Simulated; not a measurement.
Geometry relaxation, with input and output: EuFe2As2

- system: EuFe2As2 (I4/mmm, 5 atoms in the cell)
- method: DFT PBE, spin-orbit coupling, plane waves, PAW

The run did not end well. It belongs to a series of runs on one base structure; here: volume × 0.960. Figures and captions count atoms from 1; the log counts them from 0 in places.

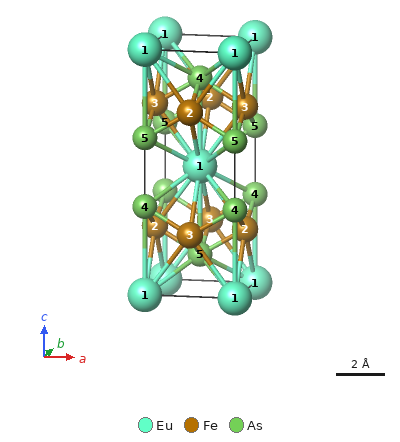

**Figure 1.** The starting structure (ball-and-stick view of the cell 2 times as large as that of the calculation, set on its symmetry axes, seen slightly off an axis; atoms are numbered from 1 in the order of the input). An atom can appear more than once, as a periodic image.

### Input file
```yaml
crystal:
  lattice:
    - [-1.9593914411, 1.9593914411, 5.2915195571]
    - [1.9593914411, -1.9593914411, 5.2915195571]
    - [1.9593914411, 1.9593914411, -5.2915195571]
  atoms:
    - { symbol: Eu, position: [0.0, 0.0, 0.0], spin: 6.92, spin_axis: [0.0, 0.0, 1.0] }
    - { symbol: Fe, position: [0.75, 0.25, 0.5], spin: 0.05, spin_axis: [0.0, 0.0, 1.0] }
    - { symbol: Fe, position: [0.25, 0.75, 0.5], spin: 0.05, spin_axis: [0.0, 0.0, 1.0] }
    - { symbol: As, position: [0.3597993765, 0.3597993765, 0.0] }
    - { symbol: As, position: [0.6402006235, 0.6402006235, 0.0] }
basis:
  ecutwfc: 420
  ecutrho_ratio: 4
kpoints:
  mp_grid: { grid: [10, 10, 10] }
hamiltonian:
  xc: pbe
scf:
  occupations: { method: gaussian, width: 0.05 }
output:
  forces: true
  stress: true
  eigenvalues: true
  populations: true
magnetization:
  noncollinear: true
  spin_orbit: true
relax:
  f_tol: 0.01
  max_steps: 40
  cell: { stress_tol: 0.1, fix: [volume] }
```

Hardware: 4 threads of Arm Neoverse V2, 24 GiB of memory available, shared host.

Run as:
```bash
dft run input.yaml --threads 4 --pin off --max-ram 7168MiB --backend cpu --events-out ev --progress --plain --runs-dir out
```

### The program's output
```
basis.fft_grid_basis auto: the FFT boxes are laid along the combinations [[1, 0, 1], [0, 1, 1], [0, 0, 1]] of the cell's own vectors, 3.919, 3.919 and 5.973 Å long. The dense box has 27×27×40 points. Along the cell's own vectors, as sized, it would have 40×40×40, 2.19 times as many. Of the 8 symmetry operations that the crystal satisfies within crystal.symmetry.tolerance (time reversal apart; of a slab, those that keep its plane) the dense box along the cell's own vectors carries 8, and the one as laid loses 6 of those. basis.fft_grid_basis: typed keeps the cell's own vectors: state it where this run's energies or levels are differenced outside the engine with another run's, or held beside a run that keeps those vectors.
Eu: projections on atomic orbitals take those of the free atom [Kr 4d10] 4f7 5s2 5p6 5d0 6s2, of charge +0.00 (hamiltonian.pseudopotentials.projection_atoms); the dataset's partial waves leave at most 9.9e-4 of an orbital's norm unspanned inside its sphere
Engine: dft, aarch64-unknown-linux-gnu
Pseudopotentials: kind: paw_fr
Pseudopotential: Eu, paw_fr, valence charge 17, recommended cutoff 420 eV (normal), Eu.paw#standard-fr
Pseudopotential: Fe, paw_fr, valence charge 16, recommended cutoff 420 eV (normal), Fe.paw#standard-fr
Pseudopotential: As, paw_fr, valence charge 15, recommended cutoff 420 eV (normal), As.paw#standard-fr
Functional definition: PBE
  parameter kappa = 0.804
  parameter beta = 0.06672455060314922
  exchange = pbe_x(kappa = kappa, mu = beta*pi^2/3)
  correlation = pbe_c(beta = beta)
Crystal: 5 atoms, lattice volume = 81.261 Å³
Basis set: ecut = 420 eV, 1605 PW (Γ), FFT grids on a1+a3, a2+a3, a3, exchange–correlation on 54×54×80 points (8 copies of the dense FFT grid, shifted against one another)
Bands: 96, of which v1, the nominal top of the filled ones, is band 79 counted from 1 (78 counted from 0)
Symmetry: 8 space group operations + 8 with time reversal
Magnetic group: BNS 139.537 (UNI 1197), of the structure as read, at distance tolerance 4.3e-5 Å
k-points: 102 of 1000 (time reversal used)
Projection manifold: j_resolved (fully-relativistic pseudo-atomic orbitals)
Non-local potential: Eu, projectors of the file, l = 0: 3, l = 1: 4, l = 2: 4, l = 3: 6
Non-local potential: Fe, projectors of the file, l = 0: 3, l = 1: 4, l = 2: 6, l = 3: 2
Non-local potential: As, projectors of the file, l = 0: 2, l = 1: 4, l = 2: 6, l = 3: 2
PAW form: soft (Blöchl's): semilocal exchange-correlation on the pseudo side does not see the compensation charge
PAW one-centre angular grid: Eu, 590 points (default); XC on 64 Gauss nodes
PAW one-centre angular grid: Fe, 590 points (default); XC on 64 Gauss nodes
PAW one-centre angular grid: As, 590 points (default); XC on 64 Gauss nodes
Initial density: superposition of atomic densities (chi_scale 0.1, normalization cell)
Starting moments: Σ|m| = 7.02 μB on 3 of 5 sites
Initial wavefunctions: pseudopotential atomic-orbital guess
Functional: x = pbe(κ = 0.804, μ = 0.2195149727645171), c = pbe(β = 0.06672455060314922)
SCF iter   1: F=—  HF=-27452.588630 eV  |F-HF|=—  |Δ(HF+E_count)|=         —  Δρ=2.25e-1  dr2=6.77e1  dr2_m=8.51e0  ethr=3.10e-3  |M|=5.51e0 ∫|m|=5.54e0 μB  |m|>n=0.0e0 m-floor=0.0e0 τ_xc=6.5e-15 mc-row=0.0e0  β_m=0.30  ⟨swp⟩=5.7  Hψ=43667  notcnv=0  defer=37
preconditioner: auto → Kerker (q_TF=auto, 2.715 Å⁻¹)  [metal: Δε(μ)=0.001 eV  Ē_g=7.753 eV  σ=0.050 eV  W_gap=0.01  n_scr=32 (ndim 8)  ℏωp=26.4 eV  f_vac=0.000  D(μ)=13.97/eV (n_scr^D=228)]
spin=Noncollinear: Kerker preconditioning applied to the charge; magnetization (m_x, m_y, m_z) channels mix plain (no charge-response kernel on spin).
SCF iter   2: F=—  HF=-27468.550116 eV  |F-HF|=—  |Δ(HF+E_count)|=    1.60e1  Δρ=9.62e-1  dr2=8.55e2  dr2_m=2.68e1  ethr=3.10e-3  |M|=7.21e-1 ∫|m|=7.97e-1 μB  |m|>n=0.0e0 m-floor=0.0e0 τ_xc=1.1e-3 mc-row=0.0e0  β_m=0.30  ⟨swp⟩=4.0  Hψ=24905  notcnv=0  defer=762
SCF iter   3: F=—  HF=-27452.677607 eV  |F-HF|=—  |Δ(HF+E_count)|=    1.59e1  Δρ=3.86e-1  dr2=1.61e2  dr2_m=2.09e0  ethr=3.10e-3  |M|=3.44e0 ∫|m|=3.51e0 μB  |m|>n=0.0e0 m-floor=0.0e0 τ_xc=8.8e-4 mc-row=0.0e0  β_m=0.30  ⟨swp⟩=4.1  Hψ=21620  notcnv=0  defer=1027
SCF iter   4: F=—  HF=-27450.890912 eV  |F-HF|=—  |Δ(HF+E_count)|=    1.79e0  Δρ=4.05e-1  dr2=1.97e0  dr2_m=3.06e1  ethr=3.10e-3  |M|=6.62e0 ∫|m|=6.70e0 μB  |m|>n=0.0e0 m-floor=0.0e0 τ_xc=1.7e-3 mc-row=0.0e0  β_m=0.30  ⟨swp⟩=4.8  Hψ=15062  notcnv=0  defer=619
SCF iter   5: F=—  HF=-27451.575779 eV  |F-HF|=—  |Δ(HF+E_count)|=   6.85e-1  Δρ=3.11e-1  dr2=9.49e-1  dr2_m=1.81e1  ethr=2.49e-3  |M|=6.85e0 ∫|m|=6.95e0 μB  |m|>n=0.0e0 m-floor=0.0e0 τ_xc=1.3e-3 mc-row=0.0e0  β_m=0.30  ⟨swp⟩=2.4  Hψ=12475  notcnv=0  defer=1117
SCF iter   6: F=—  HF=-27452.103789 eV  |F-HF|=—  |Δ(HF+E_count)|=   5.28e-1  Δρ=2.31e-1  dr2=1.20e0  dr2_m=9.95e0  ethr=1.20e-3  |M|=6.97e0 ∫|m|=7.10e0 μB  |m|>n=0.0e0 m-floor=0.0e0 τ_xc=1.1e-3 mc-row=0.0e0  β_m=0.30  ⟨swp⟩=3.4  Hψ=16162  notcnv=0  defer=1117
SCF iter   7: F=—  HF=-27452.434254 eV  |F-HF|=—  |Δ(HF+E_count)|=   3.30e-1  Δρ=1.79e-1  dr2=1.20e0  dr2_m=5.94e0  ethr=1.20e-3  |M|=7.01e0 ∫|m|=7.14e0 μB  |m|>n=0.0e0 m-floor=0.0e0 τ_xc=9.3e-4 mc-row=0.0e0  β_m=0.30  ⟨swp⟩=2.4  Hψ=13557  notcnv=0  defer=1085
SCF iter   8: F=—  HF=-27452.504259 eV  |F-HF|=—  |Δ(HF+E_count)|=   7.00e-2  Δρ=1.28e-1  dr2=8.86e-1  dr2_m=3.07e0  ethr=1.20e-3  |M|=7.00e0 ∫|m|=7.15e0 μB  |m|>n=0.0e0 m-floor=0.0e0 τ_xc=8.5e-4 mc-row=0.0e0  β_m=0.30  ⟨swp⟩=3.0  Hψ=9668  notcnv=0  defer=1085
Mixer restart at iter 8: flushing history
spin-set hold released at iteration 8 (site moments contracting): the magnetisation degrees of freedom join the quasi-Newton model from the next iteration; the mixer history was flushed
SCF iter   9: F=—  HF=-27452.627806 eV  |F-HF|=—  |Δ(HF+E_count)|=   1.24e-1  Δρ=7.80e-2  dr2=5.47e0  dr2_m=2.49e-2  ethr=1.12e-3  |M|=6.20e0 ∫|m|=6.37e0 μB  |m|>n=0.0e0 m-floor=0.0e0 τ_xc=8.2e-4 mc-row=0.0e0  β_m=0.27  ⟨swp⟩=3.6  Hψ=16790  notcnv=0  defer=1087
SCF iter  10: F=—  HF=-27452.748775 eV  |F-HF|=—  |Δ(HF+E_count)|=   1.21e-1  Δρ=1.01e-1  dr2=2.20e0  dr2_m=1.89e0  ethr=1.12e-3  |M|=7.05e0 ∫|m|=7.22e0 μB  |m|>n=0.0e0 m-floor=0.0e0 τ_xc=8.7e-4 mc-row=0.0e0  β_m=0.13  ⟨swp⟩=3.1  Hψ=16635  notcnv=0  defer=1051
SCF iter  11: F=—  HF=-27452.628997 eV  |F-HF|=—  |Δ(HF+E_count)|=   1.20e-1  Δρ=7.70e-2  dr2=1.03e0  dr2_m=1.11e0  ethr=1.12e-3  |M|=7.01e0 ∫|m|=7.18e0 μB  |m|>n=0.0e0 m-floor=0.0e0 τ_xc=8.7e-4 mc-row=0.0e0  β_m=0.19  ⟨swp⟩=2.5  Hψ=11403  notcnv=0  defer=1064
SCF iter  12: F=—  HF=-27452.617940 eV  |F-HF|=—  |Δ(HF+E_count)|=   1.11e-2  Δρ=3.57e-2  dr2=7.25e-1  dr2_m=2.38e-1  ethr=1.12e-3  |M|=6.97e0 ∫|m|=7.17e0 μB  |m|>n=0.0e0 m-floor=0.0e0 τ_xc=9.1e-4 mc-row=0.0e0  β_m=0.24  ⟨swp⟩=2.3  Hψ=10929  notcnv=0  defer=1059
SCF iter  13: F=—  HF=-27452.583742 eV  |F-HF|=—  |Δ(HF+E_count)|=   3.42e-2  Δρ=1.93e-2  dr2=3.40e-1  dr2_m=6.71e-2  ethr=9.18e-4  |M|=6.92e0 ∫|m|=7.13e0 μB  |m|>n=0.0e0 m-floor=0.0e0 τ_xc=9.2e-4 mc-row=0.0e0  β_m=0.62  ⟨swp⟩=2.6  Hψ=12558  notcnv=0  defer=1059
SCF iter  14: F=—  HF=-27452.573935 eV  |F-HF|=—  |Δ(HF+E_count)|=   9.81e-3  Δρ=1.51e-2  dr2=2.10e-1  dr2_m=4.13e-2  ethr=4.30e-4  |M|=6.90e0 ∫|m|=7.11e0 μB  |m|>n=0.0e0 m-floor=0.0e0 τ_xc=9.5e-4 mc-row=0.0e0  β_m=0.55  ⟨swp⟩=1.7  Hψ=12329  notcnv=0  defer=1057
SCF iter  15: F=—  HF=-27452.563578 eV  |F-HF|=—  |Δ(HF+E_count)|=   1.04e-2  Δρ=8.54e-3  dr2=6.88e-2  dr2_m=1.25e-2  ethr=2.66e-4  |M|=6.86e0 ∫|m|=7.08e0 μB  |m|>n=0.0e0 m-floor=0.0e0 τ_xc=9.7e-4 mc-row=0.0e0  β_m=0.44  ⟨swp⟩=2.4  Hψ=12018  notcnv=0  defer=1057
SCF iter  16: F=—  HF=-27452.559698 eV  |F-HF|=—  |Δ(HF+E_count)|=   3.88e-3  Δρ=5.02e-4  dr2=1.69e-4  dr2_m=2.44e-5  ethr=8.72e-5  |M|=6.80e0 ∫|m|=7.02e0 μB  |m|>n=0.0e0 m-floor=0.0e0 τ_xc=1.0e-3 mc-row=0.0e0  β_m=0.72  ⟨swp⟩=2.4  Hψ=12119  notcnv=0  defer=1057
SCF iter  17: F=—  HF=-27452.559740 eV  |F-HF|=—  |Δ(HF+E_count)|=   4.21e-5  Δρ=1.67e-4  dr2=1.54e-5  dr2_m=2.88e-6  ethr=2.14e-7  |M|=6.80e0 ∫|m|=7.03e0 μB  |m|>n=0.0e0 m-floor=0.0e0 τ_xc=1.0e-3 mc-row=0.0e0  β_m=0.84  ⟨swp⟩=2.5  Hψ=18161  notcnv=0  defer=1055
SCF iter  18: F=—  HF=-27452.559744 eV  |F-HF|=—  |Δ(HF+E_count)|=   3.30e-6  Δρ=1.50e-4  dr2=1.81e-5  dr2_m=4.18e-6  ethr=1.95e-8  |M|=6.80e0 ∫|m|=7.03e0 μB  |m|>n=0.0e0 m-floor=0.0e0 τ_xc=1.0e-3 mc-row=0.0e0  β_m=0.84  ⟨swp⟩=2.0  Hψ=15803  notcnv=0  defer=1055
SCF iter  19: F=—  HF=-27452.559744 eV  |F-HF|=—  |Δ(HF+E_count)|=   1.42e-8  Δρ=7.71e-5  dr2=4.16e-6  dr2_m=8.15e-7  ethr=1.95e-8  |M|=6.80e0 ∫|m|=7.03e0 μB  |m|>n=0.0e0 m-floor=0.0e0 τ_xc=1.0e-3 mc-row=0.0e0  β_m=0.66  ⟨swp⟩=2.0  Hψ=13930  notcnv=0  defer=1055
SCF iter  20: F=—  HF=-27452.559743 eV  |F-HF|=—  |Δ(HF+E_count)|=   5.01e-7  Δρ=1.75e-5  dr2=2.52e-7  dr2_m=5.67e-8  ethr=5.27e-9  |M|=6.80e0 ∫|m|=7.03e0 μB  |m|>n=0.0e0 m-floor=0.0e0 τ_xc=1.0e-3 mc-row=0.0e0  β_m=0.83  ⟨swp⟩=2.0  Hψ=14945  notcnv=0  defer=1055
SCF iter  21: F=—  HF=-27452.559743 eV  |F-HF|=—  |Δ(HF+E_count)|=   1.24e-8  Δρ=1.56e-5  dr2=2.61e-7  dr2_m=2.86e-8  ethr=1.27e-10  |M|=6.80e0 ∫|m|=7.03e0 μB  |m|>n=0.0e0 m-floor=0.0e0 τ_xc=1.0e-3 mc-row=0.0e0  β_m=0.66  ⟨swp⟩=15.2  Hψ=58560  notcnv=0
```

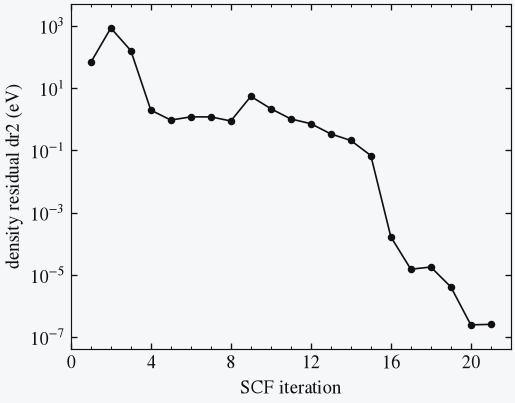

**Figure 2.** Convergence of the self-consistent field: density residual dr2 against the SCF iteration. The run ended after 21 iterations.

```
Error: SIGTERM received: cancelled by the caller after 21 completed SCF iterations
```

### What the run reported

| quantity | value |
| --- | --- |
| outcome | stopped at the time limit |
| space group (tolerance 0.01 Å) | I4/mmm (139) |
| wall time | 2.3 min (CPU time 9.2 min) |
| peak memory | 1.9 GiB |

### Diagnosis

The run was cut off by its time limit, so the output is incomplete.
